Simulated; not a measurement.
# A free layer of Ta2S2N, part 3 of 4

This session takes Ta2S2N and sets out to relax the free sheet, then compute the sheet's bands, levels and charges.

DFT PBE+D3(BJ), scalar-relativistic, plane waves, PAW. Earlier steps stand in the parts before.

**4. Relaxing the plane's vectors and the atoms**

File input.yaml:

```yaml
crystal:
  lattice:
    - [3.1283214623, 0.0, 0.0]
    - [-1.5641607312, 2.7092058576, 0.0]
    - [0.0, 0.0, 36.3714314288]
  atoms:
    - { symbol: Ta, position: [0.3333333333, 0.6666666667, 0.5037131429] }
    - { symbol: Ta, position: [0.6666666667, 0.3333333333, 0.4310864694] }
    - { symbol: "N", position: [0.0, 0.0, 0.4673998062] }
    - { symbol: S, position: [0.0, 0.0, 0.5490873785] }
    - { symbol: S, position: [0.0, 0.0, 0.3857122339] }
  periodic: [true, true, false]
basis:
  ecutwfc: 420
kpoints:
  mp_grid: { grid: [15, 15, 1] }
hamiltonian:
  xc: pbe
  dispersion: d3bj
scf:
  occupations: { method: gaussian, width: 0.1 }
output:
  forces: true
  stress: true
  eigenvalues: true
relax:
  adjacent_minimum: "off"
  f_tol: 0.005
  max_steps: 80
  cell: { stress_2d_tol: 0.02 }
```

Standard output:

```text
Warning: RAYON_NUM_THREADS=1 ignored (pool sized by the plan → 1); use --threads N
Engine: dft, aarch64-unknown-linux-gnu
Pseudopotentials: kind: paw
Pseudopotential: Ta, paw, valence charge 13, recommended cutoff 420 eV (normal), Ta.paw
Pseudopotential: N, paw, valence charge 5, recommended cutoff 420 eV (normal), N.paw
Pseudopotential: S, paw, valence charge 6, recommended cutoff 420 eV (normal), S.paw
Functional definition: PBE
  parameter kappa = 0.804
  parameter beta = 0.06672455060314922
  exchange = pbe_x(kappa = kappa, mu = beta*pi^2/3)
  correlation = pbe_c(beta = beta)
Crystal: 5 atoms, lattice volume = 308.258 Å³
Basis set: ecut = 420 eV, 5989 PW (Γ), exchange–correlation on 48×48×500 points (8 copies of the dense FFT grid, shifted against one another)
Bands: 27, of which v1, the nominal top of the filled ones, is band 22 counted from 1 (21 counted from 0)
Symmetry: 12 space group operations
Space group: P-3m1 (ITA 164), of the structure as read, at distance tolerance 6.8e-5 Å
k-points: 27 of 225
Non-local potential: Ta, projectors of the file, l = 0: 3, l = 1: 2, l = 2: 2, l = 3: 1
Non-local potential: N, projectors of the file, l = 0: 2, l = 1: 2, l = 2: 1
Non-local potential: S, projectors of the file, l = 0: 2, l = 1: 2, l = 2: 2
PAW form: soft (Blöchl's): semilocal exchange-correlation on the pseudo side does not see the compensation charge
PAW one-centre angular grid: Ta, 590 points (default); XC on 64 Gauss nodes
PAW one-centre angular grid: N, 110 points (default); XC on 64 Gauss nodes
PAW one-centre angular grid: S, 110 points (default); XC on 64 Gauss nodes
Initial density: superposition of atomic densities (neutral atoms: chi_scale 0, normalization atom), corrected by the library's trained network
Initial wavefunctions: pseudopotential atomic-orbital guess
Functional: x = pbe(κ = 0.804, μ = 0.2195149727645171), c = pbe(β = 0.06672455060314922)
SCF iter   1: F=—  HF=-22059.614682 eV  |F-HF|=—  |Δ(HF+E_count)|=         —  Δρ=4.09e-3  dr2=1.41e-1  ethr=1.77e-3  ⟨swp⟩=13.0  Hψ=5747  notcnv=0
preconditioner: auto → LDOS  [metal: Δε(μ)=0.050 eV  Ē_g=9.007 eV  σ=0.100 eV  W_gap=0.27  n_scr=22 (ndim 8)  ℏωp=11.0 eV  f_vac=0.733  D(μ)=2.53/eV (n_scr^D=14)  β→1.0]
SCF iter   2: F=—  HF=-22059.607300 eV  |F-HF|=—  |Δ(HF+E_count)|=   7.38e-3  Δρ=1.95e-3  dr2=3.87e-2  ethr=3.27e-4  ⟨swp⟩=4.1  Hψ=2001  notcnv=0  defer=28
SCF iter   3: F=—  HF=-22059.602786 eV  |F-HF|=—  |Δ(HF+E_count)|=   4.51e-3  Δρ=5.59e-4  dr2=2.90e-3  ethr=9.00e-5  ⟨swp⟩=3.6  Hψ=1553  notcnv=0  defer=28
SCF iter   4: F=—  HF=-22059.602791 eV  |F-HF|=—  |Δ(HF+E_count)|=   4.36e-6  Δρ=1.78e-4  dr2=1.13e-4  ethr=6.75e-6  ⟨swp⟩=3.5  Hψ=1510  notcnv=0  defer=28
SCF iter   5: F=—  HF=-22059.602814 eV  |F-HF|=—  |Δ(HF+E_count)|=   2.35e-5  Δρ=6.43e-5  dr2=1.75e-5  ethr=2.62e-7  ⟨swp⟩=3.5  Hψ=1724  notcnv=0  defer=28
SCF iter   6: F=—  HF=-22059.602601 eV  |F-HF|=—  |Δ(HF+E_count)|=   2.14e-4  Δρ=2.29e-5  dr2=9.79e-7  ethr=4.07e-8  ⟨swp⟩=3.4  Hψ=1687  notcnv=0  defer=28
iter 7 did not close the SCF: its close was put off until two iterations running show no level that it waits for move by more than its bar (scf_convergence_deferred on its scf_iter line)
SCF iter   7: F=-22059.602604 eV  HF=-22059.602603 eV  |F-HF|=4.28e-7  |Δ(HF+E_count)|=   2.49e-6  Δρ=6.12e-6  dr2=8.24e-8  ethr=2.33e-10  ⟨swp⟩=20.4  Hψ=5944  notcnv=0
iter 8 did not close the SCF: its close was put off until two iterations running show no level that it waits for move by more than its bar (scf_convergence_deferred on its scf_iter line)
SCF iter   8: F=-22059.602604 eV  HF=-22059.602604 eV  |F-HF|=6.51e-8  |Δ(HF+E_count)|=   3.85e-7  Δρ=1.57e-6  dr2=6.93e-9  ethr=1.92e-10  ⟨swp⟩=4.7  Hψ=3365  notcnv=0
SCF iter   9: F=-22059.602604 eV  HF=-22059.602604 eV  |F-HF|=1.14e-8  |Δ(HF+E_count)|=   5.65e-8  Δρ=3.63e-7  dr2=2.92e-10  ethr=1.61e-11  ⟨swp⟩=4.6  Hψ=3171  notcnv=0
SCF 1 converged in 9 iterations: F = -22059.602604 eV  dr2 = 2.92e-10
relax step   1: F+E_penalty+E_count = -22059.60260362 eV  Δ(F+E_penalty+E_count) = +0.000e0 eV  max|allowed force component| = 7.944e-2 eV/Å  Δτ_max = 0.0000 Å  P = -0.143 N/m  Ω = 308.258 Å³  fix = [c, alpha, beta]  reactions: c +0.000 N/m  (9 SCF iters, dr2 threshold 1.00e-7 eV, accepted)
Crystal: 5 atoms, lattice volume = 307.139 Å³
Initial density: handed on by an earlier stage of this run
Initial wavefunctions: those handed on with the density
iter 1 solved again at ethr=2.28e-6 eV; its pass at ethr=3.10e-3 eV (dr2=9.79e-4 eV) is discarded
SCF iter   1: F=—  HF=-22059.602732 eV  |F-HF|=—  |Δ(HF+E_count)|=         —  Δρ=6.16e-4  dr2=9.07e-4  ethr=2.28e-6  ⟨swp⟩=4.8  Hψ=6901  notcnv=0
preconditioner: auto → LDOS  [metal: Δε(μ)=0.002 eV  Ē_g=8.997 eV  σ=0.100 eV  W_gap=0.01  n_scr=22 (ndim 8)  ℏωp=11.0 eV  f_vac=0.735  D(μ)=2.82/eV (n_scr^D=14)  β→1.0]
SCF iter   2: F=—  HF=-22059.602602 eV  |F-HF|=—  |Δ(HF+E_count)|=   1.30e-4  Δρ=1.98e-4  dr2=1.27e-4  ethr=2.11e-6  ⟨swp⟩=3.0  Hψ=1332  notcnv=0
SCF iter   3: F=—  HF=-22059.602373 eV  |F-HF|=—  |Δ(HF+E_count)|=   2.29e-4  Δρ=5.33e-5  dr2=1.48e-5  ethr=2.94e-7  ⟨swp⟩=3.8  Hψ=1687  notcnv=0
SCF iter   4: F=—  HF=-22059.602372 eV  |F-HF|=—  |Δ(HF+E_count)|=   1.35e-6  Δρ=1.52e-5  dr2=1.29e-6  ethr=3.45e-8  ⟨swp⟩=3.4  Hψ=1539  notcnv=0
SCF iter   5: F=-22059.602373 eV  HF=-22059.602372 eV  |F-HF|=3.94e-7  |Δ(HF+E_count)|=   9.20e-7  Δρ=5.30e-6  dr2=7.99e-8  ethr=9.17e-10  ⟨swp⟩=14.5  Hψ=4984  notcnv=0
SCF 2 converged in 5 iterations: F = -22059.602373 eV  dr2 = 7.99e-8
relax step   2: F+E_penalty+E_count = -22059.60237283 eV  Δ(F+E_penalty+E_count) = +2.308e-4 eV  max|allowed force component| = 7.763e-2 eV/Å  Δτ_max = 0.0111 Å  P = +0.276 N/m  Ω = 307.139 Å³  energy of the carried Pulay correction = +2.728e-4 eV  fix = [c, alpha, beta]  (5 SCF iters, dr2 threshold 3.94e-7 eV, rejected (line search))
Crystal: 5 atoms, lattice volume = 307.890 Å³
iter 1 solved again at ethr=9.67e-7 eV; its pass at ethr=3.10e-3 eV (dr2=4.16e-4 eV) is discarded
SCF iter   1: F=—  HF=-22059.603276 eV  |F-HF|=—  |Δ(HF+E_count)|=         —  Δρ=4.00e-4  dr2=3.91e-4  ethr=9.67e-7  ⟨swp⟩=4.9  Hψ=6823  notcnv=0
preconditioner: auto → LDOS  [metal: Δε(μ)=0.029 eV  Ē_g=8.994 eV  σ=0.100 eV  W_gap=0.16  n_scr=22 (ndim 8)  ℏωp=11.0 eV  f_vac=0.736  D(μ)=2.82/eV (n_scr^D=14)  β→1.0]
SCF iter   2: F=—  HF=-22059.603211 eV  |F-HF|=—  |Δ(HF+E_count)|=   6.54e-5  Δρ=1.29e-4  dr2=5.55e-5  ethr=9.10e-7  ⟨swp⟩=2.7  Hψ=1238  notcnv=0
SCF iter   3: F=—  HF=-22059.603189 eV  |F-HF|=—  |Δ(HF+E_count)|=   2.11e-5  Δρ=3.37e-5  dr2=5.96e-6  ethr=1.29e-7  ⟨swp⟩=3.9  Hψ=1603  notcnv=0
SCF iter   4: F=—  HF=-22059.603189 eV  |F-HF|=—  |Δ(HF+E_count)|=   8.49e-7  Δρ=9.43e-6  dr2=5.60e-7  ethr=1.38e-8  ⟨swp⟩=3.4  Hψ=1554  notcnv=0
SCF iter   5: F=—  HF=-22059.602992 eV  |F-HF|=—  |Δ(HF+E_count)|=   1.96e-4  Δρ=3.31e-6  dr2=3.77e-8  ethr=1.30e-9  ⟨swp⟩=3.4  Hψ=1344  notcnv=0
SCF iter   6: F=—  HF=-22059.602993 eV  |F-HF|=—  |Δ(HF+E_count)|=   1.78e-7  Δρ=1.06e-6  dr2=2.21e-9  ethr=8.77e-11  ⟨swp⟩=3.9  Hψ=1734  notcnv=0
SCF iter   7: F=—  HF=-22059.602993 eV  |F-HF|=—  |Δ(HF+E_count)|=   3.77e-8  Δρ=3.15e-7  dr2=3.26e-10  ethr=5.13e-12  ⟨swp⟩=3.4  Hψ=1643  notcnv=0
SCF iter   8: F=—  HF=-22059.602993 eV  |F-HF|=—  |Δ(HF+E_count)|=   9.57e-9  Δρ=7.59e-8  dr2=1.90e-11  ethr=1.00e-12  ⟨swp⟩=3.7  Hψ=1692  notcnv=0
SCF iter   9: F=-22059.602993 eV  HF=-22059.602993 eV  |F-HF|=7.28e-12  |Δ(HF+E_count)|=   1.06e-9  Δρ=1.76e-8  dr2=1.35e-12  ethr=1.00e-12  ⟨swp⟩=14.4  Hψ=5914  notcnv=0
SCF 3 converged in 9 iterations: F = -22059.602993 eV  dr2 = 1.35e-12
relax step   3: F+E_penalty+E_count = -22059.60299271 eV  Δ(F+E_penalty+E_count) = -3.891e-4 eV  max|allowed force component| = 2.232e-3 eV/Å  Δτ_max = 0.0038 Å  P = +0.013 N/m  Ω = 307.890 Å³  energy of the carried Pulay correction = +8.962e-5 eV  fix = [c, alpha, beta]  reactions: c +0.000 N/m  (9 SCF iters, accepted)
Initial wavefunctions: pseudopotential atomic-orbital guess (no wavefunctions were taken with the density)
iter 1 solved again at ethr=2.00e-7 eV; its pass at ethr=3.10e-3 eV (dr2=8.62e-5 eV) is discarded
SCF iter   1: F=—  HF=-22059.603110 eV  |F-HF|=—  |Δ(HF+E_count)|=         —  Δρ=2.55e-6  dr2=4.40e-9  ethr=2.00e-7  ⟨swp⟩=7.6  Hψ=9917  notcnv=0
eigensolver tolerance schedule: the retry pair's looser diagonalisation over-reported the residual by 19585.02 of it (diagonalisation noise at an unbounded share of the residual, at the tolerance the schedule requests for it); recorded, not acted on — ethr = c·dr2/N_el stays at c = 1.0e-1
preconditioner: auto → LDOS  [metal: Δε(μ)=0.029 eV  Ē_g=8.997 eV  σ=0.100 eV  W_gap=0.16  n_scr=22 (ndim 8)  ℏωp=11.0 eV  f_vac=0.736  D(μ)=2.83/eV (n_scr^D=14)  β→1.0]
SCF iter   2: F=—  HF=-22059.602889 eV  |F-HF|=—  |Δ(HF+E_count)|=   2.21e-4  Δρ=1.05e-6  dr2=2.63e-9  ethr=1.02e-11  ⟨swp⟩=7.5  Hψ=3679  notcnv=0
SCF iter   3: F=—  HF=-22059.602889 eV  |F-HF|=—  |Δ(HF+E_count)|=   5.33e-9  Δρ=2.77e-7  dr2=2.27e-10  ethr=6.11e-12  ⟨swp⟩=3.4  Hψ=1640  notcnv=0
SCF iter   4: F=—  HF=-22059.602889 eV  |F-HF|=—  |Δ(HF+E_count)|=  5.64e-10  Δρ=1.03e-7  dr2=4.38e-11  ethr=1.00e-12  ⟨swp⟩=3.1  Hψ=1579  notcnv=0
SCF iter   5: F=-22059.602889 eV  HF=-22059.602889 eV  |F-HF|=7.28e-12  |Δ(HF+E_count)|=  1.86e-10  Δρ=2.04e-8  dr2=2.18e-12  ethr=1.00e-12  ⟨swp⟩=15.5  Hψ=6599  notcnv=0
SCF 4 converged in 5 iterations: F = -22059.602889 eV  dr2 = 2.18e-12
relax step   4: F+E_penalty+E_count = -22059.60288906 eV  Δ(F+E_penalty+E_count) = +1.037e-4 eV  max|allowed force component| = 2.237e-3 eV/Å  Δτ_max = 0.0000 Å  P = +0.011 N/m  Ω = 307.890 Å³  fix = [c, alpha, beta]  reactions: c +0.000 N/m  stress off target by 1.14e-2 N/m on what of the cell is left free  SCF on the basis re-selected at this cell (its energy is not comparable with the rows above)  (5 SCF iters)
basis re-selected at this cell: Δ(F+E_penalty+E_count) = +1.037e-4 eV, ΔP = -0.002 N/m vs the last step (what re-selecting the basis moved, of the pressure what is left beyond the Pulay correction that the steps carried, after the strain that the cell walked since its last selection, with what the two solves' SCF thresholds leave and, on support functions, any second-order correction that the steps lacked; it is no measure of the basis error at this ecutwfc). This SCF's stress stands 1.14e-2 N/m from its target on what of the cell is left free (relax.cell.stress_2d_tol is 2.00e-2 N/m) and its largest allowed force component is 2.24e-3 eV/Å (relax.f_tol is 5.00e-3 eV/Å): within both
SCF converged after 5 iterations
Free energy (F): -22059.602889 eV
Harris-Foulkes:  -22059.602889 eV  (|F-HF|=7.28e-12)
Internal energy: -22059.588754 eV  (E = F + TS)
E sigma→0 (E₀):  -22059.595821 eV
Entropy (-TS):   -0.014135 eV (-2.827 meV/atom)
Fermi energy:    -5.510636 eV
--- Per-component energies (eV) ---
  E_band       = -1095.747338
  E_kinetic    = 1081.885249
  E_local      = -137048.439677  (includes V_loc(G=0)·N_el)
  E_nonlocal   = 131.706228
  E_hartree    = 67829.149426
  E_xc         = -694.075714
  E_vxc        = -663.233399  (∫ρ·V_xc dr)
  E_paw        = -18121.661800  (= ΣΔE_a)
  E_vpaw       = -255.965163  (= ΣTr[D̂ρ^β])
  E_aug_tail   = 0.000338  (compensation charges beyond the density's cutoff)
  E_ewald      = 64763.651238
  E_disp       = -1.804042  (pairwise vdW)
  E_smearing   = -0.014135  (= −TS)
  E_closure    = -0.000000  (closes the sum)
  Σ components = -22059.602889   (vs F -22059.602889, Δ=0.00e0)
--- Forces (eV/Å), atoms counted from 1 ---
  atom   1  Ta     0.00000000     0.00000000    -0.00167980
  atom   2  Ta    -0.00000000     0.00000000     0.00167980
  atom   3  N      0.00000000     0.00000000     0.00000000
  atom   4  S      0.00000000    -0.00000000     0.00223675
  atom   5  S     -0.00000000     0.00000000    -0.00223675
  max |Σ_I F_I| component: 1.85e-17 eV/Å
--- 2D stress c σ (N/m, compression-positive) ---
        0.011388       0.000000       0.000000
        0.000000       0.011388       0.000000
        0.000000       0.000000       0.000000
  P = ½ c Tr σ = 0.0114 N/m
--- Band table (eV; the first three rows and the last of 27) ---
  k-point 0: bands = ["-73.8830", "-73.8641", "-40.6707", "-40.3329", "-40.2075", "-40.2075", "-40.1796", "-40.1796", "-22.3390", "-19.7213", "-19.1945", "-13.4793", "-10.6031", "-10.6031", "-10.4275", "-8.0808", "-7.6151", "-7.6151", "-6.8505", "-6.8505", "-6.1292", "-4.5818", "-4.5818", "-4.4285", "-3.1294", "-2.7997", "-2.7997"]
  k-point 1: bands = ["-73.8813", "-73.8628", "-40.6634", "-40.3344", "-40.2305", "-40.2148", "-40.2040", "-40.1836", "-22.2825", "-19.6614", "-19.1699", "-13.3835", "-10.8285", "-10.5898", "-10.3016", "-8.2332", "-7.7302", "-7.5851", "-7.1205", "-6.9497", "-6.0605", "-5.1221", "-4.5093", "-3.8548", "-2.9246", "-2.8388", "-2.7565"]
  k-point 2: bands = ["-73.8767", "-73.8593", "-40.6433", "-40.3523", "-40.2852", "-40.2684", "-40.2349", "-40.1959", "-22.1266", "-19.4889", "-19.0926", "-13.1160", "-11.2367", "-10.5685", "-10.1647", "-8.6524", "-8.0825", "-7.5848", "-7.5355", "-7.1293", "-5.9936", "-5.7131", "-4.3641", "-3.2513", "-2.9440", "-2.6825", "-2.5615"]
  k-point 26: bands = ["-73.8355", "-73.8355", "-40.6791", "-40.5950", "-40.5950", "-40.5625", "-40.3373", "-40.3373", "-21.1832", "-17.7754", "-17.7636", "-12.5559", "-12.5559", "-11.3756", "-10.5755", "-10.5755", "-9.5718", "-9.5718", "-8.8577", "-8.2633", "-5.7236", "-5.7236", "-2.8769", "-2.8769", "-1.7156", "-1.5325", "-1.5325"]
--- Relaxed structure (3 steps of the walk, 2 accepted, 1 SCFs on fresh bases) ---
  F+E_penalty+E_count = -22059.60288906 eV   max|allowed force component| = 2.237e-3 eV/Å   (the final SCF, on the basis selected at the relaxed cell)
  cell:  # Å, volume = 307.8898 Å³
    - [3.126454906654051, 2.8850315193255806e-11, -6.628478300253573e-128]
    - [-1.5632274533520105, 2.707589372934489, -3.7059180855089014e-128]
    - [-7.706600708260532e-127, -9.424649913665651e-127, 36.3714314288]
  atoms:
    - { symbol: Ta, position: [0.3333333333333333, 0.6666666666666666, 0.503817595929727] }
    - { symbol: Ta, position: [0.6666666666666667, 0.33333333333333326, 0.43098201643027295] }
    - { symbol: N, position: [-9.478447661607735e-36, -1.895689532291248e-35, 0.46739980617999993] }
    - { symbol: S, position: [3.4426203483491783e-34, 3.6018101113358703e-34, 0.5491758176024748] }
    - { symbol: S, position: [-3.632189301581333e-34, -3.98094801779412e-34, 0.38562379475752506] }
```

Run time: 88 s. Hardware: 1 thread of an Arm CPU, shared host; peak memory 0.59 GiB.

Step by step:

```csv
step,energy from step 1 (eV/cell),largest force component (eV/Å)
1,0.0000,0.0794
2,0.0002,0.0776
3,-0.0004,0.0022
4,-0.0003,0.0022
```

Step 1 is the start. Step 4 repeats the geometry before it on a plane-wave basis chosen anew for that cell, so its energy need not be comparable with the rows above.

|  | before | after | change |
| --- | --- | --- | --- |
| a (Å) | 3.128 | 3.126 | -0.1 % |
| b (Å) | 3.128 | 3.126 | -0.1 % |
| γ (°) | 120.00 | 120.00 | +0.0 % |
| thickness between outer atoms (Å) | 5.942 | 5.949 | +0.1 % |

From the log: work function 5.51 eV.

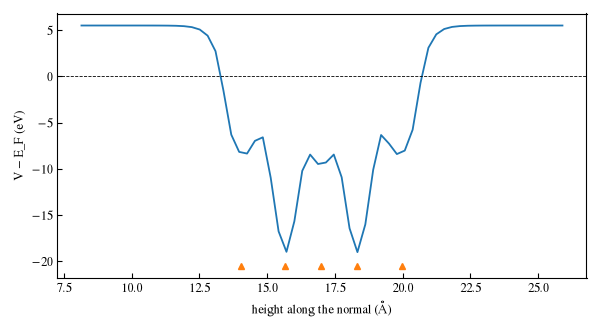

Plane-averaged electrostatic potential energy of an electron across the slab, counted from the Fermi level; triangles mark the atomic planes. The flat parts are the vacuum levels.

[end of part 3 of 4]
